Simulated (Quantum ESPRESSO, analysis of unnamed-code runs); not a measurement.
**Si (Fd-3m):B_Si-H (0), modes by finite differences (Quantum ESPRESSO)**

Aim: the highest vibrational modes at B_Si-H in Si (Fd-3m), charge 0, from forces under small displacements. Model: a cell of 64 host atoms with 1 B put on a site of the host and 1 H added.

Program: Quantum ESPRESSO 7.5. Level of theory: Quantum ESPRESSO plane-wave DFT, PBE, PseudoDojo 0.4.1 SR PBE standard potentials; relaxation and finite-displacement force constants of a defect supercell. Results are calculated unless marked as measured.

## Step 1: The structure

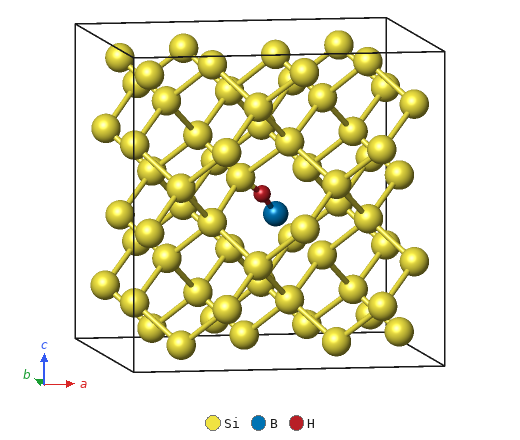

The starting structure, seen slightly off an axis (silicon yellow, boron blue, hydrogen red). Bonds to atoms that aren't drawn are left out.

The cell holds 65 atoms: 63 Si, 1 B and 1 H. Cell: a = 10.938 Å, b = 10.938 Å, c = 10.938 Å, α = 90.0°, β = 90.0°, γ = 90.0°. It derives from Si. Nearest the centre at fractional (0.438, 0.438, 0.562): H65 at 0.08 Å, B57 at 1.22 Å, Si16 at 1.23 Å, Si61 at 2.97 Å, Si12 at 2.98 Å, Si27 at 2.98 Å, Si42 at 2.99 Å, Si38 at 2.99 Å.

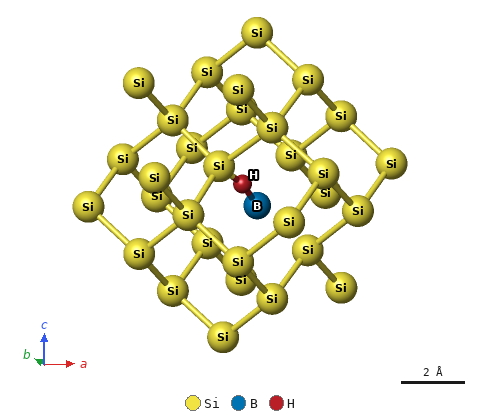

The atoms within 5 Å of the centre.

The host's cell was relaxed beforehand at this level; the supercell's shortest repeat is 10.9 Å, and it is sampled at the zone centre.

## Step 2: Relaxation

Harmonic modes want a structure without forces; the start is slightly displaced and has no symmetry.

pw.in

```
&CONTROL
  calculation = 'relax'
  prefix = 'pwscf'
  outdir = './tmp'
  pseudo_dir = './pseudo'
  tprnfor = .true.
  disk_io = 'low'
  nstep = 90
  forc_conv_thr = 0.00047
  etot_conv_thr = 0.0001
/
&SYSTEM
  ibrav = 0
  nat = 65
  ntyp = 3
  ecutwfc = 76
  nbnd = 136
  occupations = 'smearing'
  smearing = 'fd'
  degauss = 0.00073499
  nosym = .true.
/
&ELECTRONS
  conv_thr = 6d-08
  electron_maxstep = 100
  mixing_beta = 0.5
/
&IONS
  ion_dynamics = 'bfgs'
/
ATOMIC_SPECIES
Si    28.0850 Si.upf
B     10.8100 B.upf
H      1.0080 H.upf
CELL_PARAMETERS angstrom
  10.9377040506    0.0000000000    0.0000000000
   0.0000000000   10.9377040506    0.0000000000
   0.0000000000    0.0000000000   10.9377040506
ATOMIC_POSITIONS crystal
Si     0.0000016870    0.0004097005   -0.0003759535
Si    -0.0012213603    0.2493764631    0.2486400530
Si     0.2500824811    0.0018379752    0.2493249865
Si     0.2491490789    0.2506717709    0.0004894359
Si     0.1251445654    0.1237239533    0.1249598840
Si     0.1259535409    0.3731565402    0.3743724244
Si     0.3723926575    0.1232315241    0.3724742391
Si     0.3746775953    0.3732618201    0.1253720128
Si     0.0002149689   -0.0002563577    0.4965485082
Si    -0.0007387650    0.2499334857    0.7501553923
Si     0.2479015672   -0.0006551923    0.7486580560
Si     0.2488907582    0.2514549195    0.4988925445
Si     0.1249553996    0.1262128549    0.6241996486
Si     0.1248468116    0.3751514909    0.8750874705
Si     0.3733199548    0.1251044189    0.8768634945
Si     0.3643912058    0.3808927999    0.6258184123
Si    -0.0008797144    0.5027433772    0.0010453652
Si    -0.0016447084    0.7501021918    0.2507908738
Si     0.2497411036    0.5009365452    0.2499087779
Si     0.2509150653    0.7519727942   -0.0009266052
Si     0.1252785849    0.6243646186    0.1251745363
Si     0.1233718779    0.8742055441    0.3747309363
Si     0.3762325675    0.6265705609    0.3731849100
Si     0.3739102251    0.8758871653    0.1222675896
Si    -0.0006351925    0.4998665804    0.5017238741
Si     0.0009454506    0.7495512585    0.7494945339
Si     0.2496568813    0.5020893728    0.7494130053
Si     0.2495835318    0.7504835417    0.4998343751
Si     0.1247294438    0.6234721650    0.6249841994
Si     0.1243916714    0.8765992311    0.8758956475
Si     0.3749668894    0.6259166197    0.8745339019
Si     0.3764428892    0.8749925950    0.6258000523
Si     0.4982296651    0.0004754381   -0.0023152082
Si     0.4972087438    0.2495824395    0.2487658366
Si     0.7502249825    0.0030784659    0.2488593723
Si     0.7491443219    0.2502816916    0.0006761199
Si     0.6247580762    0.1247175865    0.1259633598
Si     0.6257130029    0.3735824139    0.3748914105
Si     0.8750483925    0.1235538766    0.3753563441
Si     0.8738233959    0.3763330952    0.1252643323
Si     0.5001224752   -0.0008105380    0.4998373381
Si     0.4972602848    0.2484483844    0.7504975996
Si     0.7470808768    0.0011610415    0.7476053981
Si     0.7510377934    0.2488404828    0.5010683107
Si     0.6251795869    0.1228923800    0.6267130863
Si     0.6269771615    0.3749097550    0.8746243504
Si     0.8747807580    0.1236626732    0.8765066052
Si     0.8742554764    0.3749297973    0.6239120709
Si     0.4991414015    0.4982477239    0.0017239486
Si     0.4997886838    0.7513246678    0.2500182734
Si     0.7490476929    0.4995519829    0.2492316975
Si     0.7500109151    0.7494853579   -0.0004113135
Si     0.6231094186    0.6238934891    0.1272683795
Si     0.6240794688    0.8735544126    0.3754626103
Si     0.8769299373    0.6230059467    0.3747140325
Si     0.8741332012    0.8725849326    0.1260078807
B      0.4998392447    0.5004898778    0.4948413890
Si     0.5006236924    0.7492604060    0.7498040221
Si     0.7484801278    0.4983322330    0.7518315524
Si     0.7493045551    0.7504000113    0.4999536597
Si     0.6243950122    0.6243033808    0.6258640971
Si     0.6245860179    0.8747923097    0.8750304747
Si     0.8766134670    0.6259332548    0.8755246991
Si     0.8742271165    0.8731047640    0.6263021882
H      0.4441269424    0.4365351604    0.5662157056
K_POINTS gamma
```

Launch:

```sh
$ OMP_NUM_THREADS=1 mpirun -n 4 pw.x -in pw.in > pw.out
```

The log of the run:

```text
[shortened: banners, details of potentials and solvers, and blank lines are left out]
     gamma-point specific algorithms are used
     bravais-lattice index     =            0
     lattice parameter (alat)  =      20.6693  a.u.
     unit-cell volume          =    8830.2928 (a.u.)^3
     number of atoms/cell      =           65
     number of atomic types    =            3
     number of electrons       =       256.00
     number of Kohn-Sham states=          136
     kinetic-energy cutoff     =      76.0000  Ry
     charge density cutoff     =     304.0000  Ry
     scf convergence threshold =      6.0E-08
     mixing beta               =       0.5000
     number of iterations used =            8  plain     mixing
     energy convergence thresh.=      1.0E-04
     force convergence thresh. =      4.7E-04
     Exchange-correlation= PBE
                           (   1   4   3   4   0   0   0)
     nstep                     =           90
     crystal axes: (cart. coord. in units of alat)
               a(1) = (   1.000000   0.000000   0.000000 )
               a(2) = (   0.000000   1.000000   0.000000 )
               a(3) = (   0.000000   0.000000   1.000000 )
     PseudoPot. # 1 for Si read from file:
     Si.upf
     Pseudo is Norm-conserving + core correction, Zval =  4.0
     PseudoPot. # 2 for B  read from file:
     B.upf
     Pseudo is Norm-conserving + core correction, Zval =  3.0
     PseudoPot. # 3 for H  read from file:
     H.upf
     Pseudo is Norm-conserving, Zval =  1.0
     atomic species   valence    mass     pseudopotential
     Si                4.00    28.08500     Si( 1.00)
     B                 3.00    10.81000     B ( 1.00)
     H                 1.00     1.00800     H ( 1.00)
     No symmetry found
     site n.     atom                  positions (alat units)
         1        Si     tau(   1) = (   0.0000017   0.0004097  -0.0003760  )
         2        Si     tau(   2) = (  -0.0012214   0.2493765   0.2486401  )
         3        Si     tau(   3) = (   0.2500825   0.0018380   0.2493250  )
         4        Si     tau(   4) = (   0.2491491   0.2506718   0.0004894  )
[...]
number of k points=     1  Fermi-Dirac smearing, width (Ry)=  0.0007
                       cart. coord. in units 2pi/alat
        k(    1) = (   0.0000000   0.0000000   0.0000000), wk =   2.0000000
     Dense  grid:   395212 G-vectors     FFT dimensions: ( 120, 120, 120)
     starting charge     255.9611, renormalised to     256.0000
     Self-consistent Calculation
     iteration #  1     ecut=    76.00 Ry     beta= 0.50
     total energy              =    -539.39639209 Ry
     estimated scf accuracy    <       2.00396155 Ry
     iteration #  2     ecut=    76.00 Ry     beta= 0.50
     total energy              =    -539.38049272 Ry
     estimated scf accuracy    <       0.43030545 Ry
     iteration #  3     ecut=    76.00 Ry     beta= 0.50
     total energy              =    -539.40714392 Ry
     estimated scf accuracy    <       0.09666317 Ry
[...]
estimated scf accuracy    <       0.00000040 Ry
[... 227 further cycles ...]
     iteration #  5     ecut=    76.00 Ry     beta= 0.50
     total energy              =    -539.62192241 Ry
     estimated scf accuracy    <          7.7E-09 Ry
     iteration #  6     ecut=    76.00 Ry     beta= 0.50
     total energy              =    -539.62192241 Ry
     estimated scf accuracy    <          8.4E-10 Ry
     iteration #  7     ecut=    76.00 Ry     beta= 0.50
     End of self-consistent calculation
          k = 0.0000 0.0000 0.0000 ( 49493 PWs)   bands (ev):
    -5.8371  -4.9147  -4.7861  -4.7528  -4.7524  -4.7295  -4.7286  -4.0585
    -3.8857  -3.8548  -3.8542  -3.8212  -3.8056  -3.8055  -3.7989  -3.7987
    -3.7842  -3.7595  -3.7588  -3.5776  -3.5269  -3.5179  -3.5171  -2.0078
    -1.8499  -1.7729  -1.7727  -1.7338  -1.7337  -1.6972  -1.6313  -1.6175
[...]
the Fermi energy is     6.2118 ev
!    total energy              =    -539.62192241 Ry
     estimated scf accuracy    <          3.5E-10 Ry
     smearing contrib. (-TS)   =      -0.00000000 Ry
     internal energy E=F+TS    =    -539.62192241 Ry
     The total energy is F=E-TS. E is the sum of the following terms:
     one-electron contribution =     150.71732890 Ry
     hartree contribution      =      37.45114073 Ry
     xc contribution           =    -197.34260153 Ry
     ewald contribution        =    -530.44779050 Ry
     convergence has been achieved in   7 iterations
     Forces acting on atoms (cartesian axes, Ry/au):
     atom    1 type  1   force =     0.00017349    0.00005130   -0.00005122
     atom    2 type  1   force =    -0.00007811    0.00001051   -0.00025761
     atom    3 type  1   force =    -0.00004353    0.00014841   -0.00014792
     atom    4 type  1   force =    -0.00000135    0.00001450   -0.00027776
[...]
Total force =     0.001883     Total SCF correction =     0.000034
     Energy error            =      6.4E-06 Ry
     Gradient error          =      5.3E-04 Ry/Bohr
     number of scf cycles    =  28
     number of bfgs steps    =  27
     energy             old  =    -539.6219159765 Ry
     energy             new  =    -539.6219224085 Ry
     CASE: energy            _new < energy            _old
     new trust radius        =       0.0110200520 bohr
     new conv_thr            =       0.0000000006 Ry
ATOMIC_POSITIONS (crystal)
Si              -0.0007307614        0.0000008808       -0.0001941514
Si              -0.0006600004        0.2502937188        0.2505558516
Si               0.2500600374       -0.0001266775        0.2503432860
Si               0.2492010941        0.2496981875        0.0014096607
[...]
Self-consistent Calculation
     iteration #  1     ecut=    76.00 Ry     beta= 0.50
     total energy              =    -539.62192872 Ry
     estimated scf accuracy    <       0.00000497 Ry
     iteration #  2     ecut=    76.00 Ry     beta= 0.50
     total energy              =    -539.62192902 Ry
     estimated scf accuracy    <       0.00000105 Ry
     iteration #  3     ecut=    76.00 Ry     beta= 0.50
     total energy              =    -539.62192912 Ry
     estimated scf accuracy    <       0.00000037 Ry
[...]
estimated scf accuracy    <       0.00000005 Ry
     iteration #  5     ecut=    76.00 Ry     beta= 0.50
     total energy              =    -539.62192919 Ry
     estimated scf accuracy    <          4.7E-09 Ry
     iteration #  6     ecut=    76.00 Ry     beta= 0.50
     total energy              =    -539.62192919 Ry
     estimated scf accuracy    <          1.6E-09 Ry
     iteration #  7     ecut=    76.00 Ry     beta= 0.50
     End of self-consistent calculation
          k = 0.0000 0.0000 0.0000 ( 49493 PWs)   bands (ev):
    -5.8371  -4.9147  -4.7859  -4.7528  -4.7525  -4.7294  -4.7288  -4.0584
    -3.8854  -3.8549  -3.8544  -3.8215  -3.8056  -3.8055  -3.7992  -3.7990
    -3.7846  -3.7591  -3.7585  -3.5776  -3.5268  -3.5178  -3.5170  -2.0070
    -1.8503  -1.7730  -1.7727  -1.7338  -1.7337  -1.6972  -1.6312  -1.6176
[...]
the Fermi energy is     6.2117 ev
!    total energy              =    -539.62192919 Ry
     estimated scf accuracy    <          4.8E-10 Ry
     smearing contrib. (-TS)   =      -0.00000000 Ry
     internal energy E=F+TS    =    -539.62192919 Ry
     The total energy is F=E-TS. E is the sum of the following terms:
     one-electron contribution =     150.71763936 Ry
     hartree contribution      =      37.45095075 Ry
     xc contribution           =    -197.34268369 Ry
     ewald contribution        =    -530.44783561 Ry
     convergence has been achieved in   7 iterations
     Forces acting on atoms (cartesian axes, Ry/au):
     atom    1 type  1   force =     0.00027114    0.00006050   -0.00007341
     atom    2 type  1   force =     0.00001280   -0.00006008   -0.00028888
     atom    3 type  1   force =    -0.00009315    0.00021264   -0.00013274
     atom    4 type  1   force =    -0.00007226    0.00000859   -0.00007204
[...]
Total force =     0.001703     Total SCF correction =     0.000040
     Energy error            =      6.8E-06 Ry
     Gradient error          =      3.8E-04 Ry/Bohr
     bfgs converged in  29 scf cycles and  28 bfgs steps
     (criteria: energy <  1.0E-04 Ry, force <  4.7E-04 Ry/Bohr)
     End of BFGS Geometry Optimization
     Final energy             =    -539.6219291871 Ry
Begin final coordinates
ATOMIC_POSITIONS (crystal)
Si              -0.0007307614        0.0000008808       -0.0001941514
Si              -0.0006600004        0.2502937188        0.2505558516
Si               0.2500600374       -0.0001266775        0.2503432860
Si               0.2492010941        0.2496981875        0.0014096607
[...]
End final coordinates
   JOB DONE.
```

Elapsed: 23 min, on 4 MPI ranks of Arm Neoverse V2, shared host; peak memory 2.1 GiB; 1.5 h of CPU time.

Relaxation path (22 of 29):

```tsv
step	energy less that of the first step (eV)
0	0.0000
1	-1.5546
3	-2.4410
4	-2.5176
5	-2.5706
7	-2.6128
8	-2.6200
9	-2.6253
11	-2.6307
12	-2.6329
13	-2.6347
15	-2.6367
16	-2.6372
17	-2.6375
19	-2.6378
20	-2.6379
21	-2.6380
23	-2.6382
24	-2.6383
25	-2.6384
27	-2.6386
28	-2.6387
```

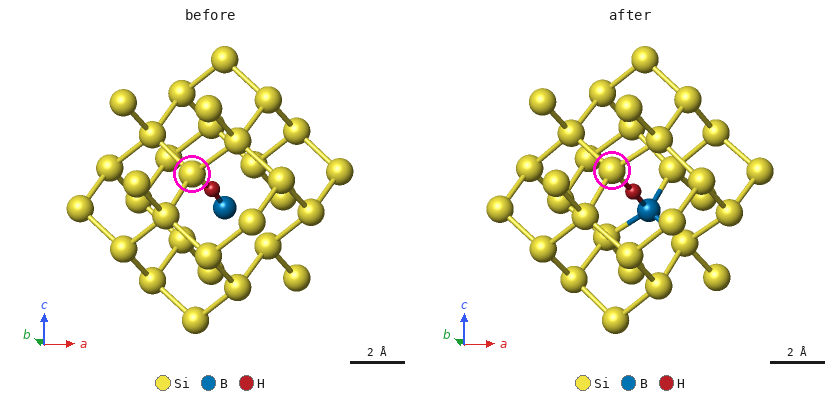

Before and after: the atoms that start within 5 Å of the centre. Si16, which moves most, is ringed if it is among them.

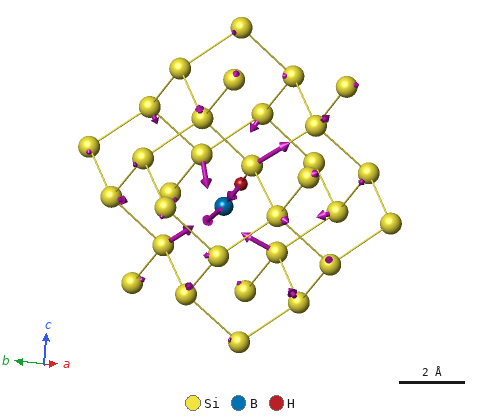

Displacements in the relaxation near the centre, exaggerated; the longest in the cell stands for 0.28 Å.

The atoms that moved most (Å):

```tsv
atom	dx	dy	dz	length
Si16	-0.055	-0.231	0.156	0.285
B57	0.178	0.173	-0.123	0.278
Si38	-0.102	0.176	0.088	0.222
Si23	0.140	-0.111	0.112	0.211
Si61	-0.086	-0.080	-0.172	0.208
H65	0.051	0.087	-0.107	0.147
Si44	-0.060	0.071	-0.029	0.097
Si34	0.043	0.064	0.053	0.093
```

First to last step the energy falls by 2.639 eV; the largest move, 0.28 Å, is that of Si16.

## Step 3: Displaced atoms

Forces at +u and −u give one row of force constants by a central difference; the threshold is tighter, since small differences of forces are read.

6 atoms, those nearest to the centre (Si16, Si23, Si38, B57, Si61 and H65) are moved by ±0.015 Å along x, y and z, one at a time: 36 runs. The first:

pw.in

```
&CONTROL
  calculation = 'scf'
  prefix = 'pwscf'
  outdir = './tmp'
  pseudo_dir = './pseudo'
  tprnfor = .true.
  disk_io = 'low'
/
&SYSTEM
  ibrav = 0
  nat = 65
  ntyp = 3
  ecutwfc = 76
  nbnd = 136
  occupations = 'smearing'
  smearing = 'fd'
  degauss = 0.00073499
  nosym = .true.
/
&ELECTRONS
  conv_thr = 1d-09
  electron_maxstep = 100
  mixing_beta = 0.5
  startingpot = 'file'
  startingwfc = 'file'
/
ATOMIC_SPECIES
Si    28.0850 Si.upf
B     10.8100 B.upf
H      1.0080 H.upf
CELL_PARAMETERS angstrom
  10.9377040506    0.0000000000    0.0000000000
   0.0000000000   10.9377040506    0.0000000000
   0.0000000000    0.0000000000   10.9377040506
ATOMIC_POSITIONS crystal
Si    -0.0007307614    0.0000008808   -0.0001941514
Si    -0.0006600004    0.2502937188    0.2505558516
[... 13 atom lines left out ...]
Si     0.3607071004    0.3597413855    0.6401137599
[... 6 atom lines left out ...]
Si     0.3890042995    0.6164397758    0.3834224916
[... 14 atom lines left out ...]
Si     0.6164226441    0.3896863252    0.3829656302
[... 18 atom lines left out ...]
B      0.5161528452    0.5163520793    0.4835642843
[... 3 atom lines left out ...]
Si     0.6165330005    0.6169794649    0.6101193078
[... 3 atom lines left out ...]
H      0.4488278663    0.4445085326    0.5564579611
K_POINTS gamma
```

The log of the run:

```text
[shortened: banners, details of potentials and solvers, and blank lines are left out]
[banner, memory and clock lines left out]
     gamma-point specific algorithms are used
     bravais-lattice index     =            0
     lattice parameter (alat)  =      20.6693  a.u.
     unit-cell volume          =    8830.2928 (a.u.)^3
     number of atoms/cell      =           65
     number of atomic types    =            3
     number of electrons       =       256.00
     number of Kohn-Sham states=          136
     kinetic-energy cutoff     =      76.0000  Ry
     charge density cutoff     =     304.0000  Ry
     scf convergence threshold =      1.0E-09
     mixing beta               =       0.5000
     number of iterations used =            8  plain     mixing
     Exchange-correlation= PBE
                           (   1   4   3   4   0   0   0)
     crystal axes: (cart. coord. in units of alat)
               a(1) = (   1.000000   0.000000   0.000000 )
[...]
The initial density is read from file :
     ./tmp/pwscf.save/charge-density
     Self-consistent Calculation
     iteration #  1     ecut=    76.00 Ry     beta= 0.50
     total energy              =    -539.62094915 Ry
     estimated scf accuracy    <       0.00256391 Ry
     iteration #  2     ecut=    76.00 Ry     beta= 0.50
[...]
total energy              =    -539.62182029 Ry
     estimated scf accuracy    <          1.7E-09 Ry
     iteration # 13     ecut=    76.00 Ry     beta= 0.50
[...]
k = 0.0000 0.0000 0.0000 ( 49493 PWs)   bands (ev):
    -5.8375  -4.9192  -4.7868  -4.7529  -4.7514  -4.7292  -4.7287  -4.0661
[...]
the Fermi energy is     6.2141 ev
!    total energy              =    -539.62182029 Ry
     estimated scf accuracy    <          3.9E-10 Ry
[...]
convergence has been achieved in  13 iterations
     Forces acting on atoms (cartesian axes, Ry/au):
     atom    1 type  1   force =     0.00024700    0.00009405   -0.00010713
[...]
Total force =     0.009540     Total SCF correction =     0.000038
```

It took 73 s on 4 MPI ranks; peak memory 2 GiB; 4.8 min of CPU time.

Force on H65 when it is itself moved (eV/Å):

```tsv
move	Fx	Fy	Fz
−x	0.0573	0.0659	-0.0695
+x	-0.0761	-0.0555	0.0525
−y	0.0508	0.0740	-0.0706
+y	-0.0707	-0.0635	0.0543
−z	-0.0710	-0.0576	0.0608
+z	0.0509	0.0673	-0.0779
```

The 36 runs took 37 min together.

## Step 4: The modes

The force constants among the moved atoms are symmetrised, corrected on the diagonal by the sum over all atoms, weighted by the masses and diagonalised.

Frequencies (cm⁻¹): 231, 237, 238, 305, 307, 331, 342, 357, 357, 369, 370, 373, 389, 394, 540, 639, 641, 1868.

The highest, neighbours within 1.3 cm⁻¹ together:

```tsv
mode (cm⁻¹)	modes	mostly on	share
1868	1	H65	0.98
641	1	B57	0.81
639	1	B57	0.81
540	1	B57	0.76
394	1	H65	0.50
389	1	H65 and 2 Si	1.00
373	1	4 Si atoms	0.98
370	2	Si16	0.92
```

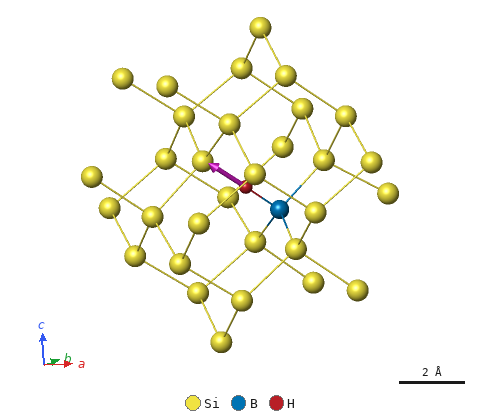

Displacements in the mode at 1868 cm⁻¹; arrows are exaggerated.

With one mass changed (modes that lie mostly on that atom and can be followed):

```tsv
atom	new mass (u)	mode (cm⁻¹)	with the new mass (cm⁻¹)	old over new
H65	2.014	1868	1333	1.402
```

## Step 5: What came out

| Property | Result |
| --- | --- |
| atoms displaced | 6 |
| highest modes | 1868, 641, 639, 540 cm⁻¹ |
| highest mode lies on | H65, share 0.98 |

What this shows: The highest mode lies at 1868 cm⁻¹, with a share of 0.98 on H65. In the relaxed cell the nearest neighbours of H65 are B57 at 1.34 Å, Si16 at 1.63 Å and Si61 at 2.70 Å. A mass of 2.01 u on H65 moves the 1868 cm⁻¹ mode to 1333 cm⁻¹, a ratio of 1.402 against 1.414 for the atom alone on a fixed wall. The host's spectrum isn't part of this session; modes inside it are discrete here only because the other atoms are held. The runs told in this session's steps took 60 min of wall time together, on 4 MPI ranks. Limits: harmonic modes at zero temperature, one cell at the zone centre, and PBE's own bond lengths, which move frequencies by a few per cent; hydrogen in a bridge or a short hydrogen bond is strongly anharmonic, and modes on the outer displaced atoms depend on the cut.

[Logs are printed without paths, hosts, clocks, repeated set-up lines and the standing remarks that a program may print on its own settings, such as how far it seeks lower states.]

[Hosts, paths, dates, database ids (printed as entryN), source tags and the programs' standing remarks are cut or masked in the printed files.]
